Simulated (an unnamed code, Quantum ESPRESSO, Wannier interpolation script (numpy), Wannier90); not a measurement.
## Turning the moments of 1 ML V on Ta(001), 1 substrate layers

Aim: see how the Hall vector of 1 ML V on Ta(001), 1 substrate layers follows the direction of the moments.

Main program and level: unnamed code; PBE, plane waves, spinors with spin–orbit coupling; Wannier interpolation.

### 1. The structure

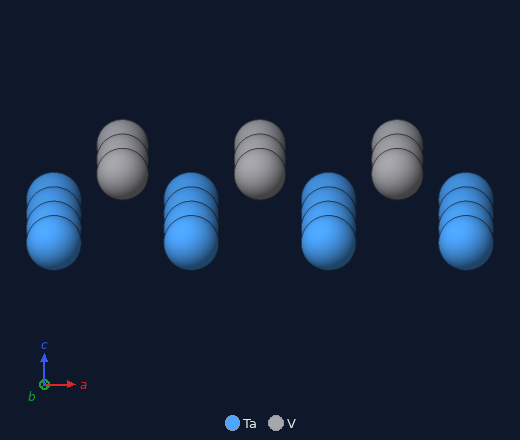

The cell as given, nearly edge on (tantalum blue, vanadium grey). 3×3×1 cells are drawn. Some periodic images of atoms are drawn too.

The cell holds 2 atoms: 1 Ta and 1 V. Cell: a = 3.303 Å, b = 3.303 Å, c = 15.490 Å, α = 90.0°, β = 90.0°, γ = 90.0°. pseudomorphic film on a typed substrate lattice, hard-sphere layer spacings, unrelaxed, 14 A of vacuum. Vacuum lies along c.

 

### 2. The state with spin–orbit coupling, the unnamed code

Anomalous and spin Hall currents need spin–orbit coupling here, so the states are spinors from the start. The run fixes the density and the energy scale for the windows of the Wannier step. With the coupling on, the direction of the moments lowers the symmetry and decides which components may be finite. A path through the zone is solved too, as a test for the model.

Starting order: parallel moments, majority spin along (0.00, 0.00, 1.00).

input.yaml

```yaml
crystal:
  lattice:
    - [3.30256, 0.0, 0.0]
    - [0.0, 3.30256, 0.0]
    - [0.0, 0.0, 15.489875]
  atoms:
    - { symbol: Ta, position: [0.0, 0.0, 0.451908] }
    - { symbol: V, position: [0.5, 0.5, 0.548092], spin: 1.5, spin_axis: [0.0, 0.0, 1.0] }
kpoints:
  mp_grid: { grid: [6, 6, 1] }
  band_path:
    path: [[0.0, 0.0, 0.0], [0.0, 0.5, 0.0], [0.5, 0.5, 0.0], [0.0, 0.0, 0.0]]
    npoints: 15
scf:
  occupations: { method: fermi_dirac, width: 0.05 }
  n_extra_bands: 28
  max_iter: 120
hamiltonian:
  xc: pbe
  pseudopotentials: { kind: nc_fr }
magnetization:
  noncollinear: true
  spin_orbit: true
basis:
  ecutwfc: 910.0
output:
  write_bands: true
  eigenvalues: true
checkpoint:
  write: ck
```

Command:

```
dft run input.yaml --threads 2 --pin off --max-ram 6144MiB --backend cpu --events-out ev --progress --plain --runs-dir out
```

Numbers of over 12 decimals in the logs are rounded to 6 here.

What it wrote:

```text
Warning: basis.ecutwfc = 910 eV is below the records' recommended 1142.878222 eV, and the density's cutoff is lower with it unless basis.ecutrho_ratio is high enough to keep the records' density cutoff: compare with a run at a higher cutoff
scf.n_extra_bands = 28 over 26 filled bands (N_el = 26.0): the run solves 54 bands
Engine: dft, aarch64-unknown-linux-gnu
Pseudopotentials: kind: nc_fr
[...]
k-point 0: bands = [... 22 lower, 0.0816, 0.1880, 0.2381, 0.3164, 0.4512, 1.0919, 1.2746, 1.5436, ... 24 higher]
  k-point 1: bands = [... 22 lower, 0.0134, 0.0423, 0.1111, 0.2375, 0.6599, 0.8920, 1.3168, 1.4514, ... 24 higher]
  k-point 2: bands = [... 22 lower, -0.3096, -0.2606, -0.1473, -0.0270, 0.7294, 0.9263, 1.1085, 1.5216, ... 24 higher]
  k-point 9: bands = [... 22 lower, -0.5155, -0.3296, 0.8051, 0.9032, 1.3509, 1.6089, 1.7713, 1.9721, ... 24 higher]
[key lines of the parts left out:]
SCF converged after 19 iterations
Magnetization: |M| = 1.5845 μB,  M = (+0.0000, -0.0000, +1.5845) μB
Free energy (F): -3779.500268 eV
Fermi energy:    0.469354 eV
```

Run time: 2.2 min. Hardware: 2 threads of Arm Neoverse V2, shared host; peak memory 1.6 GiB; 4.4 min of CPU time.

Numbers from this step:

* Fermi energy: 0.4694 eV
* magnetization: 1.584 μB

The run ends ferromagnetic, in the typed pattern.

The cutoff lies under the one recommended for these potentials, to save time; total energies need not be converged at it.

### 3. The Wannier set

Hall sums need up to millions of k-points, far too many to solve directly. Wannier functions carry the Hamiltonian from a coarse mesh to any point. States in the frozen window are kept exactly on the mesh, and the wide outer window gives the s and p orbitals states to project on.

Trial orbitals: Ta 6s, Ta 6p, Ta 5d, V 4s, V 4p and V 3d (36 spinor functions). The windows are counted from the Fermi energy of the run before: outer to 38.0 eV above it, frozen to 3.0 eV.

input.yaml, the sections that differ from step 2:

```yaml
kpoints:
  mp_grid: { grid: [6, 6, 1] }
checkpoint:
  read: ck
  post_process_only: true
output:
  wannier:
    kmesh: [4, 4, 1]
    projections:
      - { species: Ta, l: s, shell: 6 }
      - { species: Ta, l: p, shell: 6 }
      - { species: Ta, l: d, shell: 5 }
      - { species: V, l: s, shell: 4 }
      - { species: V, l: p, shell: 4 }
      - { species: V, l: d, shell: 3 }
    seedname: w
    disentanglement: { window: [-5.14, 38.47], frozen_window: [-5.14, 3.47] }
# crystal, scf, hamiltonian, magnetization, basis: as in step 2
```

What it wrote:

```text
[...]
Ta: the file doesn't list 6p, so it is added from the neutral free atom
V: the file doesn't list 4p, so it is added from the neutral free atom
[...]
Crystal: 2 atoms, lattice volume = 168.947 Å³
Basis set: ecut = 910 eV, 10529 PW (Γ)
Bands: 54, of which v1, the nominal top of the filled ones, is band 26 counted from 1 (25 counted from 0)
Symmetry: 4 space group operations + 4 with time reversal
[...]
--- Band table (eV; the first three rows and the last of 10) ---
  k-point 0: bands = [... 22 lower, 0.0816, 0.1880, 0.2381, 0.3164, 0.4512, 1.0919, 1.2746, 1.5436, ... 24 higher]
  k-point 1: bands = [... 22 lower, 0.0134, 0.0423, 0.1111, 0.2375, 0.6599, 0.8920, 1.3168, 1.4514, ... 24 higher]
  k-point 2: bands = [... 22 lower, -0.3096, -0.2606, -0.1473, -0.0270, 0.7294, 0.9263, 1.1085, 1.5216, ... 24 higher]
  k-point 9: bands = [... 22 lower, -0.5155, -0.3296, 0.8051, 0.9032, 1.3509, 1.6089, 1.7713, 1.9721, ... 24 higher]
[key lines of the parts left out:]
Magnetization: |M| = 1.5845 μB,  M = (+0.0000, -0.0000, +1.5845) μB
Free energy (F): -3779.500268 eV
Fermi energy:    0.469354 eV
```

Wall time 7.3 min (2 threads); peak memory 3 GiB.

The run warns that some states missed the solver's threshold; the test on the path below shows whether that reached the model.

The run wrote the overlaps, projections and energies for the next step.

### 4. Sums over the zone

Now the model is summed over the zone. Several meshes show the convergence; the finer ones use the symmetry of the state to skip equivalent points.

A script picks the subspace from the projections, lowers the spread by a short descent, and takes spin and orbital operators from the orthonormalised projections. Pairs of states closer than 0.02 eV are damped in the spin and orbital sums (the key broadening serves the optics alone). Meshes are rounded to multiples of the Wannier mesh, and the results are averaged over the point group, which imposes its zeros and equalities. The tops of the windows are set anew from the energies on the Wannier mesh. The key l_leaves_out drops the listed p shells from the orbital operator. The cell holds 15.5 Å along the normal, vacuum included. Logs give S/cm of that cell; tables and results give the sheet's conductance, and components with a current or field along the normal have no meaning. The axis is that of the majority spin, which the programs print as a positive magnetization.

berry.in

```
seed = w
model = projections
fermi_energy = 0.46935
temperature = 200
threads = 2
electrons = 10
moments = -0.000 -0.000 -0.300  0.000 0.000 1.799
meshes = 48 48 1  104 104 1  160 160 1
reduce_mesh = true
outer_window = -5.14 38.38
frozen_window = -5.14 3.47
subspace_iterations = 15
spread_steps = 150
start = atomic
l_leaves_out = 2 5  # p shells of the metals
broadening = 0.1
plane = -0.5 -0.5 -0.0  1 0 0  0 1 0
plane_points = 61
node_window = 0.2
node_mesh = 14
tight_binding_limit = true
bands_file = bands.tsv
path = 0 0 0  0 0.5 0  0.5 0.5 0  0 0 0
check_window = 1.5
```

Command:

```
python berry.py berry.in
```

What it wrote:

```text
Wannier interpolation of Berry-phase quantities

 bands 230, functions 36, k-points 16 (4 4 1), neighbours 6
 states in the outer window: 185 to 213; frozen: 20 to 22
 subspace: Omega_I = 35.6942 A^2 after 15 iterations; least singular value of the projections 1.09e-01; spread descent 41 steps; share on the trial orbitals 0.9562
 total spread 50.2687 A^2
   n      centre (A)                     spread (A^2)
   1    0.0000    0.0000    7.8147     1.2559
   2    0.0000    0.0000    7.8099     1.2932
   3    0.0000    0.0000    5.6380     1.7906
   4    0.0000    0.0000    5.6290     1.7751
   5    0.0000    0.0000    6.4063     1.9833
   6    0.0000    0.0000    6.3847     1.9840
[...]
sums are averaged over 8 operations of the point group (4 with time reversal)
 Fermi level of the model for 10 electrons at 200 K: 0.4952 eV (+26 meV from the typed one)

 bands on the path within 1.5 eV of the Fermi level: miss against the run's own, r.m.s. 23.9 meV, largest 128 meV (980 levels)
 model ready after 8 s

 anomalous Hall conductivity at the Fermi level (S/cm)
   mesh            T = 0: yz          zx          xy    |  T: yz          zx          xy       seconds   points summed
   48   48    1          0.0         0.0      -166.9  |         0.0         0.0      -125.5       2.7      2304
  104  104    1          0.0         0.0       -81.2  |         0.0         0.0      -110.6       2.0      1680
  160  160    1          0.0         0.0       -94.5  |         0.0         0.0      -109.2       4.5      3696
 mesh 48 48 1: spin Hall z:xy x:yz y:zx     -30.1      -3.4     -37.3; orbital    1151.8    -117.8     481.7; Nernst   0.000   0.000  -0.826
 mesh 104 104 1: spin Hall z:xy x:yz y:zx     -27.1      -3.6     -37.0; orbital    1157.1    -117.4     482.0; Nernst   0.000   0.000  -0.966
 mesh 160 160 1: spin Hall z:xy x:yz y:zx     -26.6      -3.6     -37.0; orbital    1157.1    -117.4     482.0; Nernst   0.000   0.000  -0.953
 without the off-diagonal position elements, mesh 104 104 1, at T:         0.0         0.0      -113.4
 largest part removed by the averaging on the shifted mesh 48 48 1 (noise of model and mesh): ahc 0, shc 1, ohc 9

 at the Fermi level, T = 200 K: states below 10.000, density of states 1.577 /eV a cell
 anomalous Nernst conductivity yz zx xy (A/(m K)):     0.000     0.000    -0.953
 plasma energies xx yy zz (eV):    1.878    1.878    0.000
 spin moment of the model (muB):    0.000    0.000    1.643
 orbital moment about the atoms (muB):   0.0000   0.0000  -0.0501
 spin Hall conductivity ((hbar/e) S/cm); rows current, columns field
   x         0.0        0.0        0.0
             0.0        0.0       -3.6
             0.0       37.0        0.0
   y         0.0        0.0        3.6
             0.0        0.0        0.0
           -37.0        0.0        0.0
   z         0.0      -26.6        0.0
            26.6        0.0        0.0
             0.0        0.0        0.0
 orbital (atom-centred) Hall conductivity ((hbar/e) S/cm); rows current, columns field
   x         0.0        0.0        0.0
             0.0        0.0     -117.4
             0.0     -482.0        0.0
   y         0.0        0.0      117.4
             0.0        0.0        0.0
           482.0        0.0        0.0
   z         0.0     1157.1        0.0
         -1157.1        0.0        0.0
             0.0        0.0        0.0
 Berry curvature dipole D_ab:   0.0000   0.0192   0.0000  -0.0192   0.0000   0.0000   0.0000   0.0000   0.0000

[...]
curvature map on 61 x 61 points: largest |Omega| x y z (A^2)       20.1       20.1      411.7

 touching points of neighbouring bands within 0.2 eV: 0 found (0 s; the search isn't exhaustive)
    k (fractional)              lower band  E-EF (eV)  Chern number

 done after 21 s
```

Wall time 22 s (2 threads); peak memory 0.42 GiB; 33 s of CPU time.

Counting electrons on the dense mesh moves the Fermi energy by +26 meV from the typed one; the mesh and smearing of the self-consistent run and the miss of the model all enter. All sums of the script use the moved value.

The model follows the run's bands within 1.5 eV of the Fermi energy to 24 meV r.m.s. and 128 meV at worst, inside the 50 and 400 meV that were set as limits.

On the meshes from coarse to fine the Hall conductance at 200 K reads -0.502, -0.442 and -0.437 e²/h. The last step changes it by about 1 %.

On the meshes from coarse to fine the spin Hall component z:xy at 200 K reads -0.120, -0.108 and -0.106 (hbar/e) e²/h. The value is small, and the last step changes it by about 0.002.

T = 200 K, mesh [160, 160, 1]. The anomalous Hall conductivity, xy by shift of the Fermi energy, zero at the neutral filling:

```
shift of the Fermi energy (eV)  anomalous Hall conductivity, xy (e²/h)
                          -1.4                                  -0.906
                          -1.2                                   0.126
                          -1.0                                   -2.28
                          -0.8                                   -1.97
                          -0.6                                   0.729
                          -0.4                                    1.43
                          -0.2                                   -1.58
                           0.0                                  -0.437
                           0.2                                   0.319
                           0.4                                   -1.25
                           0.6                                   0.765
                           0.8                                    2.50
                           1.0                                    2.19
                           1.2                                   0.661
                           1.4                                   0.315
```

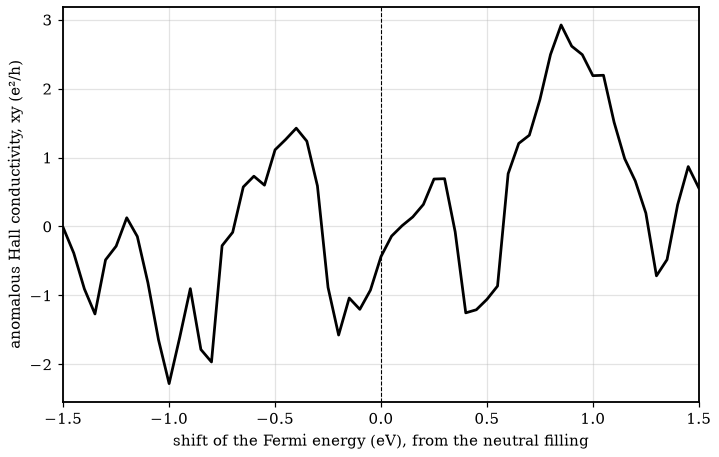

Anomalous Hall conductivity, xy, plotted against shift of the Fermi energy.

T = 200 K, mesh [160, 160, 1]. Table of spin Hall conductivity, z:xy by shift of the Fermi energy, zero at the neutral filling:

```
shift of the Fermi energy (eV)  spin Hall conductivity, z:xy ((hbar/e) e²/h)
                          -1.4                                        -0.615
                          -1.2                                         0.160
                          -1.0                                         0.653
                          -0.8                                         0.827
                          -0.6                                         0.200
                          -0.4                                        -0.744
                          -0.2                                         0.499
                           0.0                                        -0.106
                           0.2                                        -0.142
                           0.4                                        -0.299
                           0.6                                       0.00200
                           0.8                                         0.015
                           1.0                                         0.051
                           1.2                                         0.241
                           1.4                                        -0.196
```

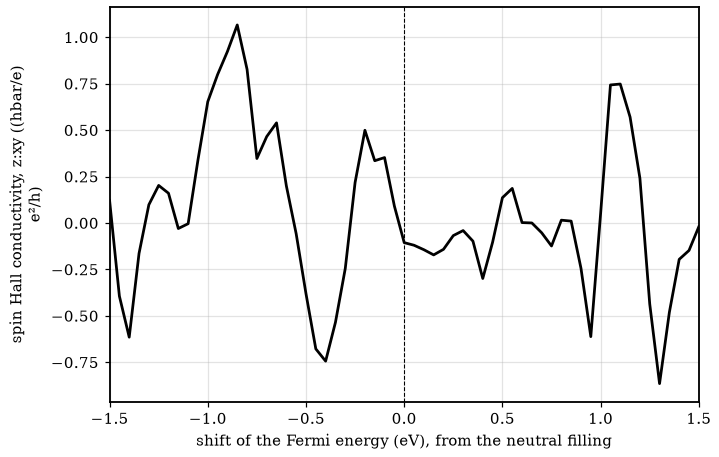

Spin Hall conductivity, z:xy, plotted against shift of the Fermi energy.

### 5. Self-consistent run, the unnamed code

The moments are set along another axis, and the chain is run anew.

Starting order: parallel moments, majority spin along (1.00, 0.00, 0.00).

input.yaml, the sections that differ from step 3:

```yaml
crystal:
  lattice:
    - [3.30256, 0.0, 0.0]
    - [0.0, 3.30256, 0.0]
    - [0.0, 0.0, 15.489875]
  atoms:
    - { symbol: Ta, position: [0.0, 0.0, 0.451908] }
    - { symbol: V, position: [0.5, 0.5, 0.548092], spin: 1.5, spin_axis: [1.0, 0.0, 0.0] }
kpoints:
  mp_grid: { grid: [6, 6, 1] }
  band_path:
    path: [[0.0, 0.0, 0.0], [0.0, 0.5, 0.0], [0.5, 0.5, 0.0], [0.0, 0.0, 0.0]]
    npoints: 15
output:
  write_bands: true
  eigenvalues: true
checkpoint:
  write: ck
# scf, hamiltonian, magnetization, basis: as in step 3
```

Command:

```
dft run input.yaml --threads 2 --pin off --max-ram 6144MiB --backend cpu --events-out ev --progress --plain --runs-dir out
```

What it wrote:

```text
[...]
Crystal: 2 atoms, lattice volume = 168.947 Å³
Basis set: ecut = 910 eV, 10529 PW (Γ)
Bands: 54, of which v1, the nominal top of the filled ones, is band 26 counted from 1 (25 counted from 0)
Symmetry: 2 space group operations + 2 with time reversal
[...]
k-points: 24 of 36
[...]
k-point 0: bands = [... 22 lower, 0.0803, 0.1853, 0.2700, 0.2741, 0.4599, 1.0990, 1.2485, 1.5514, ... 24 higher]
  k-point 1: bands = [... 22 lower, -0.0207, 0.0145, 0.0883, 0.2597, 0.7053, 0.9165, 1.3687, 1.4018, ... 24 higher]
  k-point 2: bands = [... 22 lower, -0.2861, -0.2667, -0.2130, -0.0518, 0.6965, 0.9480, 1.1484, 1.5403, ... 24 higher]
  k-point 23: bands = [... 22 lower, -0.6185, -0.0783, 0.1084, 0.3543, 0.7191, 1.0707, 1.4249, 1.6210, ... 24 higher]
[key lines of the parts left out:]
SCF converged after 19 iterations
Magnetization: |M| = 1.5734 μB,  M = (+1.5734, -0.0000, +0.0000) μB
Free energy (F): -3779.498572 eV
Fermi energy:    0.463841 eV
```

The job ended after 3.5 min (2 threads; peak memory 1.7 GiB; 6.9 min of CPU time).

This step gave:

| Quantity | Value |
| --- | --- |
| Fermi energy | 0.4638 eV |
| magnetization | 1.573 μB |

The run ends ferromagnetic, in the typed pattern.

[end of part 1 of 2]

[Logs and program files are shortened in this print: banners, set-up blocks, solver, clock and traceback lines can be left out without a mark of their own.]

[Logs are printed without paths, hosts, clocks, repeated set-up lines and the standing remarks that a program may print on its own settings, such as how far it seeks lower states.]

[Hosts, paths, dates, database ids (printed as entryN), source tags and the programs' standing remarks are cut or masked in the printed files.]

[Where a cell is said to come from a database of computed structures, the database is the Materials Project.]

[Lattice constants of own cells that a recipe calls measured were typed without a cited source.]

[This study's Quantum ESPRESSO runs used version 7.5.]
